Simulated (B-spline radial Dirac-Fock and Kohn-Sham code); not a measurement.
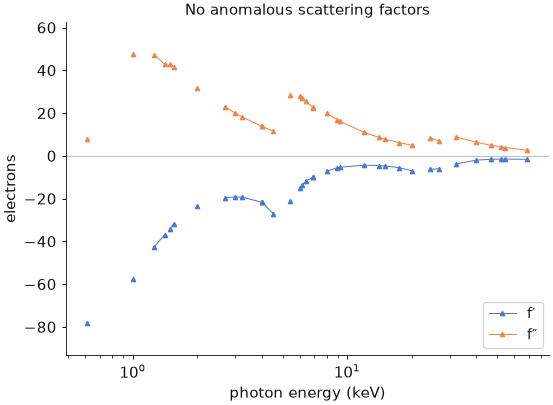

Fig. 1. Anomalous X-ray scattering factors f′ and f″ against photon energy at the marked points (none within 2.5 % of an edge; lines break at edges). The figure is for neutral No. Method: a dispersion relation over the photoeffect in a Dirac–Hartree–Slater potential, tabulated edges, no fine structure (computed with a B-spline radial atomic code).

Describe what the figure shows.

Edges in the range: L1 29.28 keV, L2 28.43 keV, L3 21.88 keV, M1 7.650 keV, M2 7.242 keV, M3 5.689 keV, M4 5.037 keV, M5 4.742 keV, N1 2.070 keV, N2 1.876 keV, N3 1.448 keV, N4 1.139 keV, N5 1.063 keV, N6 653.8 eV, N7 632.4 eV. f″ steps up at an edge and f′ dips there, most visibly at the strong ones. At Cu Kα (8.048 keV) f′ = −7.10 and f″ = 19.9. At Mo Kα (17.48 keV) f′ = −5.50 and f″ = 6.15. At Cr Kα (5.415 keV) f′ = −21.3 and f″ = 28.3.
